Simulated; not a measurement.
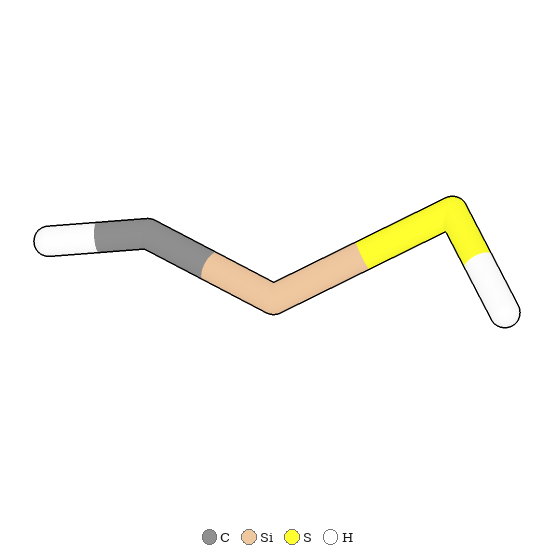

The computed structure is the end point of a PBE-D4/def2-SVP optimisation. No frequency run is at hand to confirm it as a minimum. Method: RKS PBE-D4/def2-SVP.

Estimate the dipole moment.

1.74 D.

Run time: the run behind this (5 atoms in its input) took 16 s on 2 threads of Intel Xeon at 2.5 GHz. The host was shared with other jobs. The program was a development build.
